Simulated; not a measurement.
# How the lattice of Y₂CO₂ takes up heat

A single layer of Y₂CO₂ with a hexagonal cell, 5.0 Å from its lowest to its highest nuclei, a = 3.492 Å in the plane. The phonons behind the curve were computed with PBEsol by density-functional perturbation theory on 6 × 6 × 1 wavevectors (a plane-wave cutoff of 420 eV and 12 × 12 × 1 k-points).

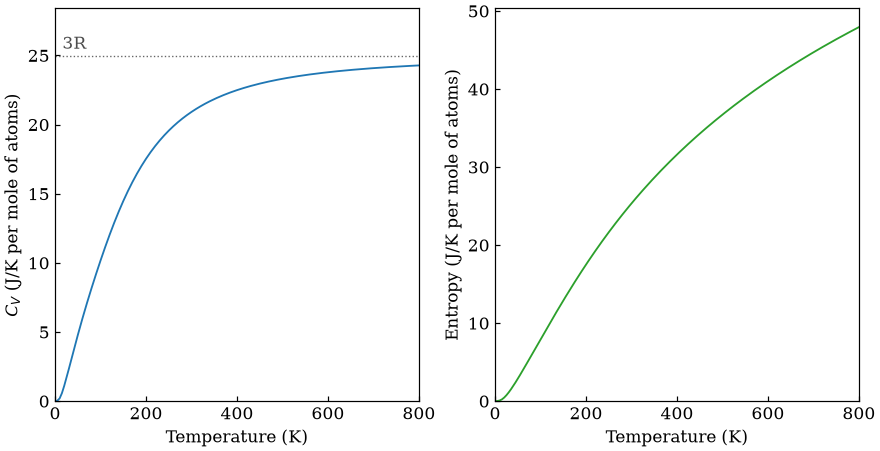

At 300 K the heat capacity is 20.9 J/K per mole of atoms, 84 % of the classical 3R = 24.9. Half of 3R is reached at 125 K and 90 % at 396 K. The highest phonon frequency is 537 cm⁻¹, which corresponds to 772 K: far below that temperature the stiffest modes are hardly excited. The vibrational entropy at 300 K is 25.3 J/K per mole of atoms. The calculation is harmonic and at constant volume, so a measured heat capacity at constant pressure lies somewhat higher at high temperature.

Run time: 13 min on 8 threads of Arm Neoverse V2, shared host (DFPT phonons, PBEsol, Y2CO2, 5 atoms, k-mesh 12×12×1, cutoff 420 eV, q-mesh 6×6×1).
